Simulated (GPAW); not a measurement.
# Work function of 1T-SrClBr monolayer at several levels

How far do functional and basis move the work function of 1T-SrClBr monolayer? Where a layer proves gapped, the work function hangs on where the smearing puts the Fermi level, and the band edges take its place.

Program: GPAW 26.7.0. Level of theory: GPAW, PAW setups; layer in a repeated cell with vacuum, relaxation of atoms and in-plane cell, in the first sound run; inputs show where later runs differ. Results are calculated unless marked as measured.

## (1) The starting structure

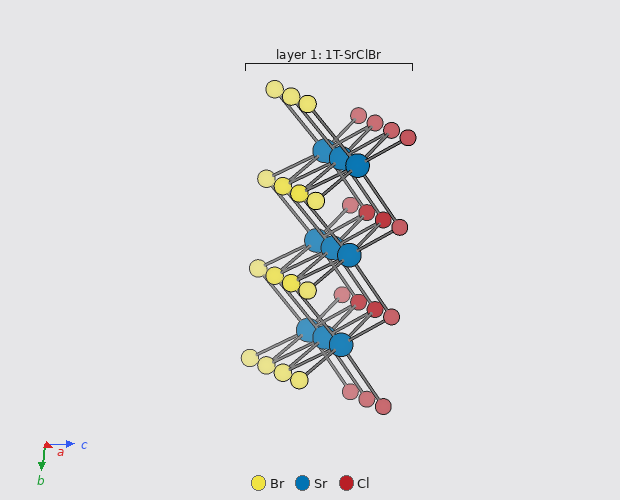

The cell as given, from the side, with the c axis across the page (bromine yellow, strontium blue, chlorine red). 2×2×1 cells are drawn. Some periodic images of atoms are drawn too.

The cell holds 3 atoms: 1 Br, 1 Sr and 1 Cl. Its edges and angles: a = 4.133 Å, b = 4.133 Å, c = 17.570 Å, α = 90.0°, β = 90.0°, γ = 120.0°. Vacuum lies along c.

## (2) Relaxation

The atoms are relaxed first, since the surface dipole, and with it the work function, follows the positions of the outer layers.

File run.py:

```python
import json
import numpy as np
from ase import Atoms
from ase.filters import FrechetCellFilter
from ase.optimize import BFGS
from gpaw import GPAW, PW

slab = Atoms(
    ['Br', 'Sr', 'Cl'],
    positions=[
        [2.06658, 1.19314, 7.00000],
        [0.00000, 0.00000, 8.93543],
        [-0.00000, 2.38628, 10.57012]],
    cell=[[4.13316, 0.0, 0.0], [-2.06658, 3.57943, 0.0], [0.0, 0.0, 17.5701]],
    pbc=[True, True, True])

slab.calc = GPAW(mode=PW(600), xc='PBE', kpts={'size': (9, 9, 1), 'gamma': True},
                 occupations={'name': 'fermi-dirac', 'width': 0.05}, nbands='160%',
                 convergence={'density': 1e-05}, maxiter=200,
                 symmetry={'tolerance': 1e-3}, txt='slab.txt')
result = {}
# The in-plane cell is free; stress needs a cell that repeats along all three vectors
path = []
opt = BFGS(FrechetCellFilter(slab, mask=[1, 1, 0, 0, 0, 1]), maxstep=0.2)
opt.attach(lambda: path.append((slab.get_potential_energy(), slab.positions.tolist(), slab.get_forces().tolist())))
result['relaxed'] = bool(opt.run(fmax=0.02, steps=45))
result['path'] = path
result['cell'] = slab.cell.tolist()
print('in-plane lattice', slab.cell.cellpar().round(4)[[0, 1, 5]])
energy = slab.get_potential_energy()
fermi = slab.calc.get_fermi_level()
v = slab.calc.get_electrostatic_potential().mean((0, 1)) - fermi
n = slab.calc.get_pseudo_density().mean((0, 1))
L = slab.cell[2, 2]
z = np.arange(len(v)) * L / len(v)
low, high = slab.positions[:, 2].min(), slab.positions[:, 2].max()
below, above = np.interp([low - 4.8, high + 4.8], z, v)
slopes = [np.interp(x, z, np.gradient(v, z)) for x in (low - 4.8, high + 4.8)]
eps = np.array([[slab.calc.get_eigenvalues(k, s) for k in range(len(slab.calc.get_ibz_k_points()))]
                for s in range(slab.calc.get_number_of_spins())]) - fermi
top, bottom = eps[eps < 0].max(), eps[eps > 0].min()
dipole = slab.get_dipole_moment()[2]
print(f'energy {energy:.4f} eV, Fermi level {fermi:.4f} eV, dipole {dipole:.5f} e A')
print(f'potential 4.8 A off the faces, from the Fermi level: lower {below:.4f} eV, upper {above:.4f} eV')
print(f'slope of the potential there: lower {slopes[0]:.5f}, upper {slopes[1]:.5f} eV/A')
print(f'nearest levels on the mesh: {top:.4f} and {bottom:.4f} eV')
print('magnetic moment', round(slab.get_magnetic_moment(), 3))
result.update(energy=energy, fermi=fermi, dipole=dipole, below=below, above=above, slopes=slopes, edges=[top, bottom],
              z=z.tolist(), v=v.tolist(), n=n.tolist(), positions=slab.positions.tolist(),
              forces=slab.get_forces(apply_constraint=False).tolist(), moments=slab.get_magnetic_moments().tolist())
json.dump(result, open('result.json', 'w'))
```

The run is started by

```bash
> OMP_NUM_THREADS=1 OPENBLAS_NUM_THREADS=1 python run.py
```

What it wrote:

```text
Step          Energy          fmax
BFGS:    0      -11.707989        0.594323
BFGS:    1      -11.723055        0.563430
BFGS:    2      -11.893993        0.565772
BFGS:    3      -11.909383        0.563996
BFGS:    4      -11.927449        0.499828
BFGS:    5      -11.948152        0.353922
BFGS:    6      -11.965848        0.183938
BFGS:    7      -11.970512        0.105863
BFGS:    8      -11.971120        0.098335
BFGS:    9      -11.971619        0.076865
BFGS:   10      -11.972100        0.042554
BFGS:   11      -11.972484        0.009363
in-plane lattice [  4.5169   4.5169 120.    ]
energy -11.9725 eV, Fermi level -2.5126 eV, dipole 0.05355 e A
potential 4.8 A off the faces, from the Fermi level: lower 5.2473 eV, upper 5.0917 eV
slope of the potential there: lower 0.03119, upper 0.03123 eV/A
nearest levels on the mesh: -2.4806 and 2.8323 eV
magnetic moment 0.0
```

It took 12 min on 1 thread of Intel Xeon Platinum 8259CL at 2.50GHz (Skylake/Cascade Lake), shared host; peak memory 0.48 GiB.

Numbers from this step:

| Item | Value |
| --- | --- |
| dipole along the normal | 0.05355 e·Å |
| levels nearest the Fermi level on the mesh | -2.481, 2.832 eV from the Fermi level |

The electrostatic potential energy of an electron (without an applied field's), less the Fermi level, planar mean by z:

```csv
z (Å),"electrostatic potential energy of an electron (without an applied field's), less the Fermi level, planar mean (eV)"
0,5.17
1,5.20
2,5.23
3,5.26
4,5.29
5,5.30
6,4.79
7,-4.33
8,-2.17
9,-9.82
10,-6.19
11,2.37
12,4.89
13,5.02
14,5.06
15,5.09
16,5.12
17,5.15
```

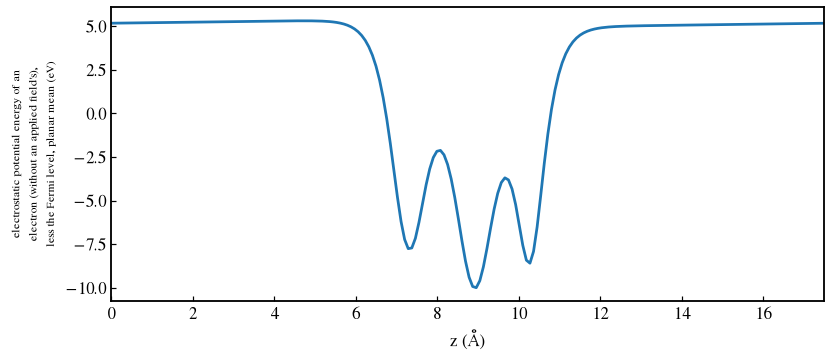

Electrostatic potential energy of an electron (without an applied field's), less the Fermi level, planar mean, plotted against z.

Pseudo valence density, planar mean against z:

```csv
z (Å),"pseudo valence density, planar mean (e/Å³)"
2,0
4,5.8e-5
6,0.0313
8,0.239
10,0.312
12,0.00598
14,9.6e-6
```

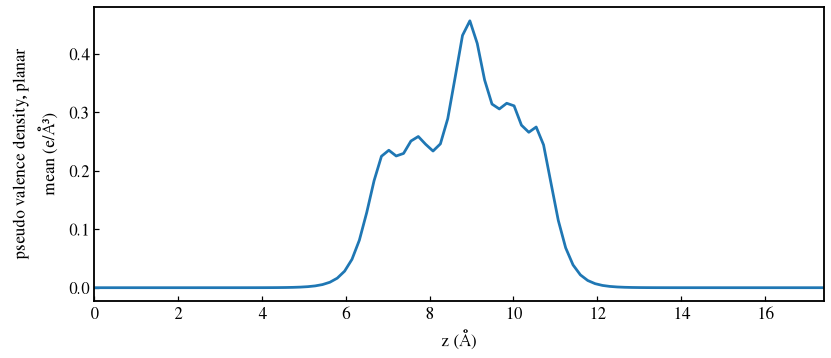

Pseudo valence density, planar mean against z.

The relaxation lowered the energy of the cell by 0.264 eV (energies extrapolated to zero smearing; the optimiser's log prints free energies). The largest force left on a free atom is 0.0094 eV/Å.

## (3) Plane waves, PBE

The work function is the vacuum plateau of the electrostatic potential less the Fermi level; a dipole layer lets the two faces have plateaus of their own.

This step: GPAW, PAW setups; slab in vacuum (GPAW 26.7.0).

The cell differs from the one that the last finished run ended in (c 17.570 → 16.985 Å).

Edit run.py of step 2 so:

```diff
@@ -3,4 +3,2 @@
 from ase import Atoms
-from ase.filters import FrechetCellFilter
-from ase.optimize import BFGS
 from gpaw import GPAW, PW
@@ -10,21 +8,14 @@
     positions=[
-        [2.06658, 1.19314, 7.00000],
-        [0.00000, 0.00000, 8.93543],
-        [-0.00000, 2.38628, 10.57012]],
-    cell=[[4.13316, 0.0, 0.0], [-2.06658, 3.57943, 0.0], [0.0, 0.0, 17.5701]],
-    pbc=[True, True, True])
+        [2.25845, 1.30392, 7.00000],
+        [0.00000, -0.00000, 8.62728],
+        [0.00000, 2.60783, 9.98532]],
+    cell=[[4.51691, -0.0, 0.0], [-2.25845, 3.91176, 0.0], [0.0, 0.0, 16.9853]],
+    pbc=[True, True, False])
 
-slab.calc = GPAW(mode=PW(600), xc='PBE', kpts={'size': (9, 9, 1), 'gamma': True},
+slab.calc = GPAW(mode=PW(400), xc='PBE', kpts={'size': (9, 9, 1), 'gamma': True},
                  occupations={'name': 'fermi-dirac', 'width': 0.05}, nbands='160%',
                  convergence={'density': 1e-05}, maxiter=200,
+                 poissonsolver={'dipolelayer': 'xy'},
                  symmetry={'tolerance': 1e-3}, txt='slab.txt')
 result = {}
-# The in-plane cell is free; stress needs a cell that repeats along all three vectors
-path = []
-opt = BFGS(FrechetCellFilter(slab, mask=[1, 1, 0, 0, 0, 1]), maxstep=0.2)
-opt.attach(lambda: path.append((slab.get_potential_energy(), slab.positions.tolist(), slab.get_forces().tolist())))
-result['relaxed'] = bool(opt.run(fmax=0.02, steps=45))
-result['path'] = path
-result['cell'] = slab.cell.tolist()
-print('in-plane lattice', slab.cell.cellpar().round(4)[[0, 1, 5]])
 energy = slab.get_potential_energy()
```

What it wrote:

```text
energy -11.9235 eV, Fermi level -2.3646 eV, dipole 0.04204 e A
potential 4.8 A off the faces, from the Fermi level: lower 5.3275 eV, upper 4.8970 eV
slope of the potential there: lower -0.00003, upper 0.00002 eV/A
nearest levels on the mesh: -2.5260 and 2.7743 eV
magnetic moment 0.0
```

Run time: 47 s. Hardware: 1 thread; peak memory 0.22 GiB.

This step gave:

| Quantity | Value |
| --- | --- |
| dipole along the normal | 0.04204 e·Å |
| levels nearest the Fermi level on the mesh | -2.526, 2.774 eV from the Fermi level |
| upper work function | 4.897 eV |
| lower work function | 5.328 eV |
| upper ionisation energy | 7.423 eV |

Electrostatic potential energy of an electron (without an applied field's), less the Fermi level, planar mean against z:

```csv
z (Å),"electrostatic potential energy of an electron (without an applied field's), less the Fermi level, planar mean (eV)"
0,5.11
2,5.33
4,5.32
6,3.89
8,-3.37
10,-8.49
12,4.86
14,4.90
16,4.90
```

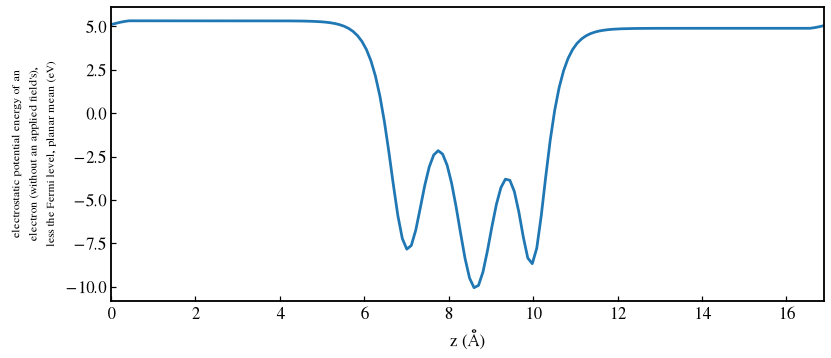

Electrostatic potential energy of an electron (without an applied field's), less the Fermi level, planar mean against z.

Table of pseudo valence density, planar mean by z:

```csv
z (Å),"pseudo valence density, planar mean (e/Å³)"
2,0
4,1.4e-4
6,0.0772
8,0.258
10,0.267
12,0.00235
14,4.1e-6
```

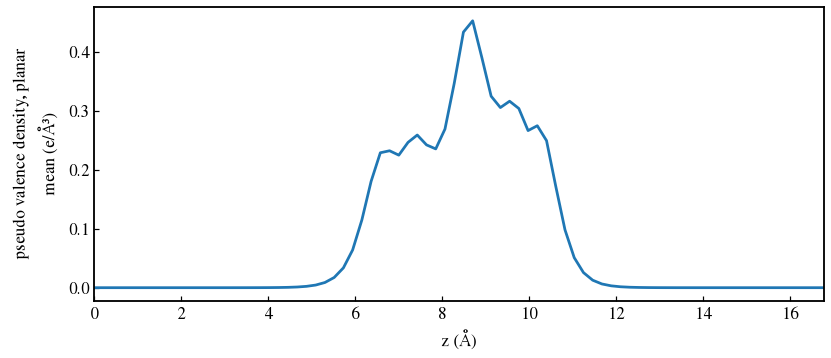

Pseudo valence density, planar mean, plotted against z.

The layer is gapped, so the Fermi level lies somewhere inside the gap, set by smearing and numerics, and these work functions are no property of the material; the band edges below the vacuum level are. The potential is flat to 3.4e-5 eV/Å where it is read, so the vacuum is wide enough.

## (4) Self-consistent run: xc = "LDA"

The same geometry under LDA, to see how far the functional moves the levels against the vacuum.

Edit run.py of step 3 so:

```diff
@@ -14,3 +14,3 @@
 
-slab.calc = GPAW(mode=PW(400), xc='PBE', kpts={'size': (9, 9, 1), 'gamma': True},
+slab.calc = GPAW(mode=PW(400), xc='LDA', kpts={'size': (9, 9, 1), 'gamma': True},
                  occupations={'name': 'fermi-dirac', 'width': 0.05}, nbands='160%',
```

What it wrote:

```text
energy -12.9198 eV, Fermi level -2.6367 eV, dipole 0.04079 e A
potential 4.8 A off the faces, from the Fermi level: lower 5.5756 eV, upper 5.1579 eV
slope of the potential there: lower -0.00003, upper 0.00002 eV/A
nearest levels on the mesh: -2.4656 and 2.5488 eV
magnetic moment 0.0
```

Run time: 45 s. Hardware: 1 thread; peak memory 0.21 GiB.

Numbers from this step:

```yaml
dipole_along_the_normal: 0.04079 e·Å
levels_nearest_the_fermi_level_on_the_mesh: -2.466, 2.549 eV from the Fermi level
upper_work_function: 5.158 eV
lower_work_function: 5.576 eV
upper_ionisation_energy: 7.623 eV
```

The electrostatic potential energy of an electron (without an applied field's), less the Fermi level, planar mean by z:

```csv
z (Å),"electrostatic potential energy of an electron (without an applied field's), less the Fermi level, planar mean (eV)"
0,5.37
1,5.58
2,5.58
3,5.58
4,5.57
5,5.52
6,4.15
7,-7.47
8,-3.02
9,-6.48
10,-8.20
11,4.15
12,5.12
13,5.16
14,5.16
15,5.16
16,5.16
```

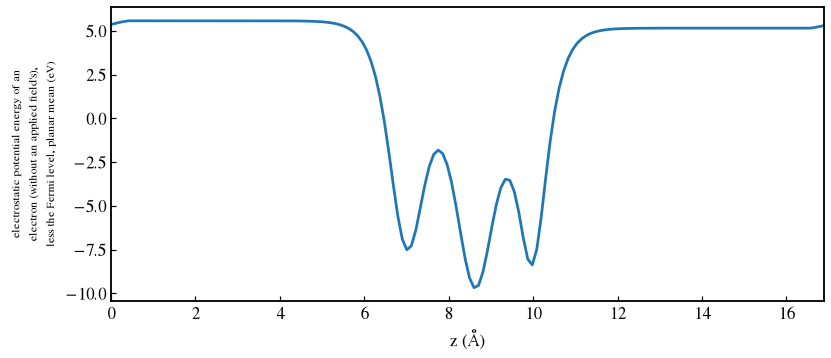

Electrostatic potential energy of an electron (without an applied field's), less the Fermi level, planar mean against z.

Pseudo valence density, planar mean against z:

```csv
z (Å),"pseudo valence density, planar mean (e/Å³)"
2,0
4,1.4e-4
6,0.0767
8,0.258
10,0.267
12,0.00235
14,3.8e-6
```

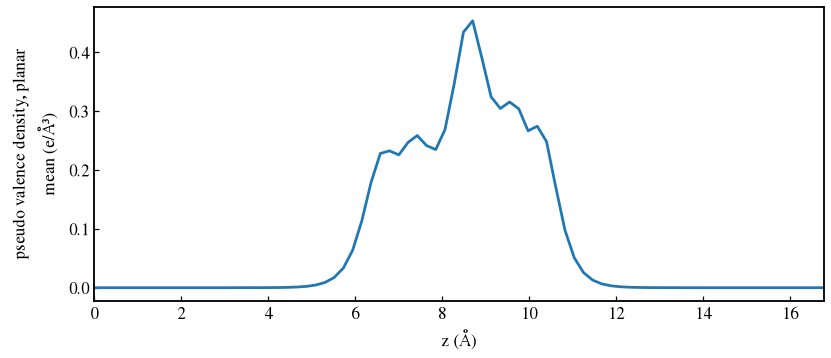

Pseudo valence density, planar mean against z.

Force by atom:

```csv
atom,x (eV/Å),y (eV/Å),z (eV/Å),size
Br1,0.000,0.000,0.392,0.392
Sr2,0.000,0.000,-0.049,0.049
Cl3,0.000,0.000,-0.343,0.343
```

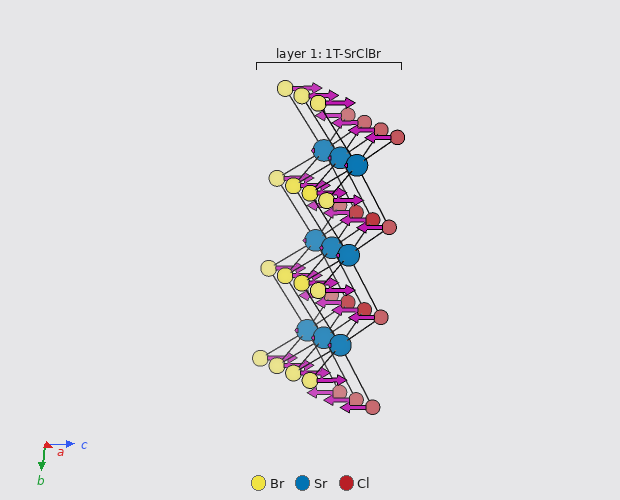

Force as arrows, the longest 0.392 eV/Å. 2×2×1 cells are drawn. Some periodic images of atoms are drawn too.

The highest filled level lies 2.47 eV under the Fermi level, so the ionisation energy from the upper face is 5.158 + 2.47 = 7.623 eV, against 7.423 eV in the base run.

## (5) OptPBE vdW: xc = "optPBE-vdW"

The same geometry under optPBE-vdW, to see how far the functional moves the levels against the vacuum (the van der Waals functionals take revPBE setups).

Edit run.py of step 4 so:

```diff
@@ -14,3 +14,3 @@
 
-slab.calc = GPAW(mode=PW(400), xc='LDA', kpts={'size': (9, 9, 1), 'gamma': True},
+slab.calc = GPAW(mode=PW(400), xc='optPBE-vdW', kpts={'size': (9, 9, 1), 'gamma': True},
                  occupations={'name': 'fermi-dirac', 'width': 0.05}, nbands='160%',
```

What it wrote:

```text
energy -42.4439 eV, Fermi level -2.3904 eV, dipole 0.04339 e A
potential 4.8 A off the faces, from the Fermi level: lower 5.4001 eV, upper 4.9558 eV
slope of the potential there: lower -0.00004, upper 0.00003 eV/A
nearest levels on the mesh: -2.6398 and 2.5221 eV
magnetic moment 0.0
```

It took 67 s on 1 thread; peak memory 0.4 GiB.

Numbers from this step:

* dipole along the normal: 0.04339 e·Å
* levels nearest the Fermi level on the mesh: -2.640, 2.522 eV from the Fermi level
* upper work function: 4.956 eV
* lower work function: 5.400 eV
* upper ionisation energy: 7.596 eV

The highest filled level lies 2.64 eV under the Fermi level, so the ionisation energy from the upper face is 4.956 + 2.64 = 7.596 eV, against 7.423 eV in the base run.

## (6) Self-consistent run: xc = "vdW-DF2"

The same geometry under vdW-DF2, to see how far the functional moves the levels against the vacuum (the van der Waals functionals take revPBE setups).

Edit run.py of step 5 so:

```diff
@@ -14,3 +14,3 @@
 
-slab.calc = GPAW(mode=PW(400), xc='optPBE-vdW', kpts={'size': (9, 9, 1), 'gamma': True},
+slab.calc = GPAW(mode=PW(400), xc='vdW-DF2', kpts={'size': (9, 9, 1), 'gamma': True},
                  occupations={'name': 'fermi-dirac', 'width': 0.05}, nbands='160%',
```

What it wrote:

```text
energy -184.6373 eV, Fermi level -2.4004 eV, dipole 0.04305 e A
potential 4.8 A off the faces, from the Fermi level: lower 5.4378 eV, upper 4.9969 eV
slope of the potential there: lower -0.00009, upper 0.00007 eV/A
nearest levels on the mesh: -2.7134 and 1.7141 eV
magnetic moment 0.0
```

Run time: 70 s. Hardware: 1 thread; peak memory 0.4 GiB.

Numbers from this step:

| Property | Result |
| --- | --- |
| dipole along the normal | 0.04305 e·Å |
| levels nearest the Fermi level on the mesh | -2.713, 1.714 eV from the Fermi level |
| upper work function | 4.997 eV |
| lower work function | 5.438 eV |
| upper ionisation energy | 7.710 eV |

The electrostatic potential energy of an electron (without an applied field's), less the Fermi level, planar mean by z:

```csv
z (Å),"electrostatic potential energy of an electron (without an applied field's), less the Fermi level, planar mean (eV)"
0,5.22
2,5.44
4,5.43
6,3.91
8,-3.59
10,-8.54
12,4.95
14,5.00
16,5.00
```

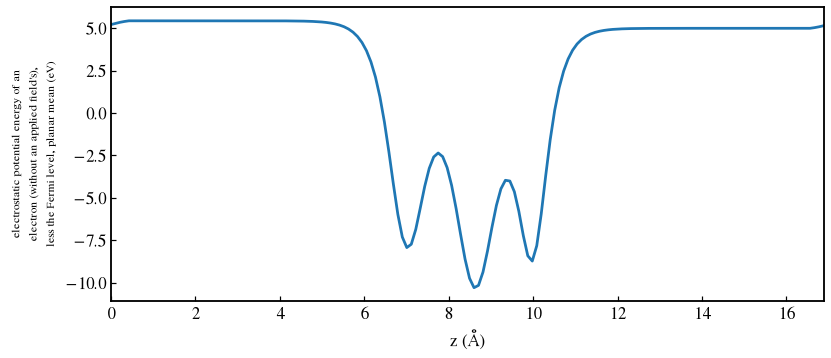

Electrostatic potential energy of an electron (without an applied field's), less the Fermi level, planar mean, plotted against z.

The highest filled level lies 2.71 eV under the Fermi level, so the ionisation energy from the upper face is 4.997 + 2.71 = 7.710 eV, against 7.423 eV in the base run. The gap on the mesh falls from 5.30 to 4.43 eV, more than a change of this kind should bring; an empty state of the vacuum under the conduction band is the likely cause.

## (7) Self-consistent run: xc = "revPBE"

The same geometry under revPBE, to see how far the functional moves the levels against the vacuum.

Edit run.py of step 6 so:

```diff
@@ -14,3 +14,3 @@
 
-slab.calc = GPAW(mode=PW(400), xc='vdW-DF2', kpts={'size': (9, 9, 1), 'gamma': True},
+slab.calc = GPAW(mode=PW(400), xc='revPBE', kpts={'size': (9, 9, 1), 'gamma': True},
                  occupations={'name': 'fermi-dirac', 'width': 0.05}, nbands='160%',
```

What it wrote:

```text
energy -11.4085 eV, Fermi level -2.2640 eV, dipole 0.04327 e A
potential 4.8 A off the faces, from the Fermi level: lower 5.2359 eV, upper 4.7927 eV
slope of the potential there: lower -0.00004, upper 0.00002 eV/A
nearest levels on the mesh: -2.5486 and 2.9384 eV
magnetic moment 0.0
```

Wall time 52 s (1 thread); peak memory 0.22 GiB.

This step gave:

- dipole along the normal: 0.04327 e·Å
- levels nearest the Fermi level on the mesh: -2.549, 2.938 eV from the Fermi level
- upper work function: 4.793 eV
- lower work function: 5.236 eV
- upper ionisation energy: 7.341 eV

The highest filled level lies 2.55 eV under the Fermi level, so the ionisation energy from the upper face is 4.793 + 2.55 = 7.341 eV, against 7.423 eV in the base run.

## (8) Self-consistent run: xc = "RPBE"

The same geometry under RPBE, to see how far the functional moves the levels against the vacuum.

Edit run.py of step 7 so:

```diff
@@ -14,3 +14,3 @@
 
-slab.calc = GPAW(mode=PW(400), xc='revPBE', kpts={'size': (9, 9, 1), 'gamma': True},
+slab.calc = GPAW(mode=PW(400), xc='RPBE', kpts={'size': (9, 9, 1), 'gamma': True},
                  occupations={'name': 'fermi-dirac', 'width': 0.05}, nbands='160%',
```

What it wrote:

```text
energy -11.3870 eV, Fermi level -2.2433 eV, dipole 0.04335 e A
potential 4.8 A off the faces, from the Fermi level: lower 5.2261 eV, upper 4.7822 eV
slope of the potential there: lower -0.00004, upper 0.00002 eV/A
nearest levels on the mesh: -2.5687 and 2.8877 eV
magnetic moment 0.0
```

Wall time 43 s (1 thread); peak memory 0.22 GiB.

This step gave:

```
dipole along the normal                    : 0.04335 e·Å
levels nearest the Fermi level on the mesh : -2.569, 2.888 eV from the Fermi level
upper work function                        : 4.782 eV
lower work function                        : 5.226 eV
upper ionisation energy                    : 7.351 eV
```

The highest filled level lies 2.57 eV under the Fermi level, so the ionisation energy from the upper face is 4.782 + 2.57 = 7.351 eV, against 7.423 eV in the base run.

[end of part 1 of 2]

[Logs are printed without paths, hosts, clocks, repeated set-up lines and the standing remarks that a program may print on its own settings, such as how far it seeks lower states.]

[Hosts, paths, dates, database ids (printed as entryN), source tags and the programs' standing remarks are cut or masked in the printed files.]
